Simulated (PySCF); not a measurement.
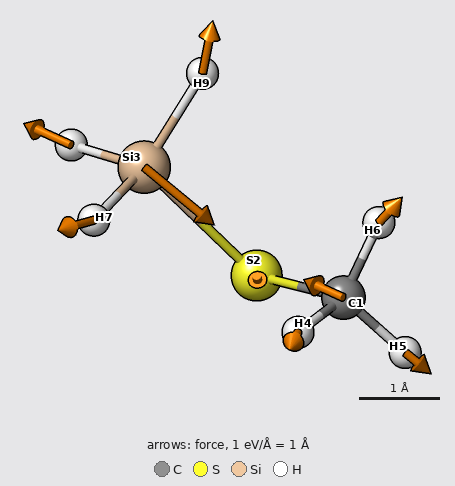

Starting geometry of CH$_{6}$SSi with the computed forces as orange arrows. A ball-and-stick model, seen from a free direction.

The start comes from GFN2-xTB.

Method: PBE0-D3(BJ)/def2-SVP geometry optimisation, gas phase (PySCF 2.14.0, density-fitted response routines). 

Question: What follows when this structure is relaxed?

Answer: It isn't relaxed: the largest force vector, on the Si atom, is 1.18 eV/Å. The final displacements follow the starting forces only in part (cosine between the two patterns 0.62). The largest move after the best rigid fit is that of an H atom, 0.067 Å. Largest moves by element: H 0.067 Å, Si 0.035 Å, S 0.034 Å, C 0.013 Å. Among the contacts that change: H–Si 1.449 → 1.491 Å, C–H 1.086 → 1.100 Å. Among the angles between lasting bonds that change: H–Si–H 113.5° → 110.0°, S–Si–H 107.9° → 111.3°, S–Si–H 103.6° → 106.2°. Over 3 geometry steps the energy falls by 8.19 kJ/mol. Cost: 20 s on 1 thread of AMD EPYC 7571, on a shared host.
